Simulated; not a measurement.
**C₃H₉OTa (SMILES [CH3][Ta]([CH3])([CH3])=[O]): density, localisation and related maps**

Input

```
crystal:
  periodic: [false, false, false]
  atoms:
    - {symbol: C, position_ang: [-1.821678, 0.936915, 0.296306]}
    - {symbol: Ta, position_ang: [0.146830, 0.324992, -0.343547]}
    - {symbol: C, position_ang: [1.579772, 0.415312, 1.268191]}
    - {symbol: C, position_ang: [0.118766, -1.618806, -1.281926]}
    - {symbol: O, position_ang: [0.659634, 1.445007, -1.532461]}
    - {symbol: H, position_ang: [-2.370669, 0.089544, 0.727207]}
    - {symbol: H, position_ang: [-1.717203, 1.695981, 1.083803]}
    - {symbol: H, position_ang: [-2.427737, 1.375466, -0.500044]}
    - {symbol: H, position_ang: [1.964037, 1.420797, 1.456761]}
    - {symbol: H, position_ang: [1.145053, 0.027282, 2.198431]}
    - {symbol: H, position_ang: [2.439273, -0.220373, 1.015144]}
    - {symbol: H, position_ang: [-0.814602, -1.727478, -1.850652]}
    - {symbol: H, position_ang: [0.141291, -2.416302, -0.528036]}
    - {symbol: H, position_ang: [0.944334, -1.777437, -1.980379]}
basis:
  gaussian: {orbitals: def2-TZVPP}
hamiltonian: {xc: pbe0, dispersion: d4}
output: {orbitals: {seedname: orbitals}}
```

Launched as:

```sh
dft run in.yaml --threads 4 --pin off --events-out ev --progress --plain --max-ram 11315MiB
```

Geometry: PBE0-D4/def2-TZVP; core potentials replace the inner electrons of Ta.

These are results of RKS PBE0-D4/def2-TZVPP, not measurements.

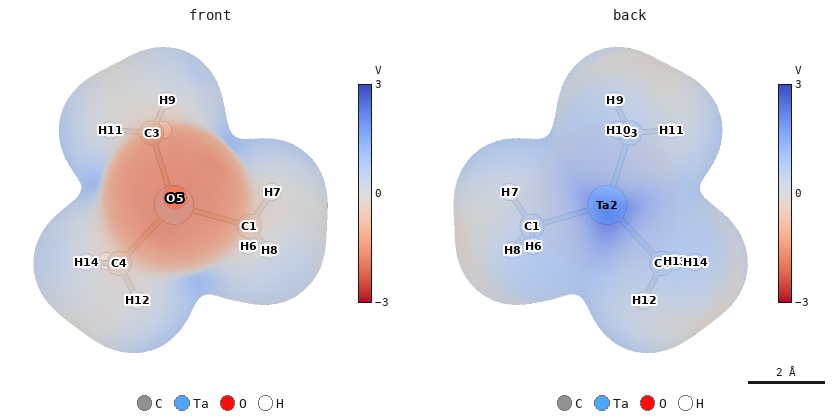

Figure 1. The electrostatic potential painted on the density surface at 0.001 e/bohr³, seen from the front and from behind; red is negative and blue positive.

Describe the electrostatic potential map.

The most negative region (about −1.7 V) lies over O5, the most positive (about +1.9 V) over Ta2. O5 is a likely acceptor of a hydrogen bond.

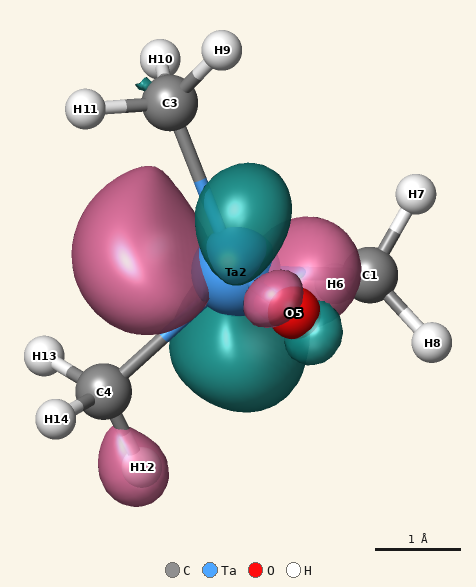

Figure 2. The LUMO at ±0.15 Å⁻³ᐟ² (teal and pink are the two phases), seen at a tilt.

Where does this orbital lie, and at what energy?

Its weight (Hirshfeld) is mainly on Ta2 (about 65 %). Its energy is −1.22 eV.

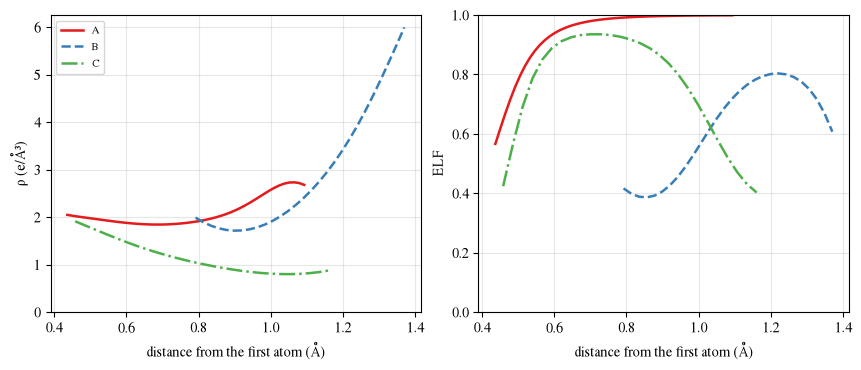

Figure 3. Electron density and electron localisation function along straight lines between neighbouring atoms. The curves leave out the atomic cores.

Which curve belongs to which contact (C–H, C–Ta and Ta–O)? The first atom named is at distance zero.

Curve A: C–H (1.09 Å): the density is about 1.9 e/Å³ at the midpoint; the ELF climbs to about 1 towards the hydrogen, as it does in any bond to H: an ordinary covalent bond to hydrogen. Curve B: Ta–O (1.71 Å): ρ at the midpoint is about 1.8 e/Å³; the ELF peaks at about 0.80 in the valence shell of O, 0.5 Å from its nucleus, and drops to about 0.40 between the two atoms. Curve C: C–Ta (2.16 Å): the density is about 0.81 e/Å³ at the midpoint; the ELF peaks at about 0.95 in the valence shell of C, 0.7 Å from its nucleus, and is about 0.50 at the midpoint.

Cost: the PBE0-D4/def2-TZVPP single point behind this (14 atoms in its input) took 4.1 s on 4 threads of Arm Neoverse V1. The host was shared, and the program was a development build.
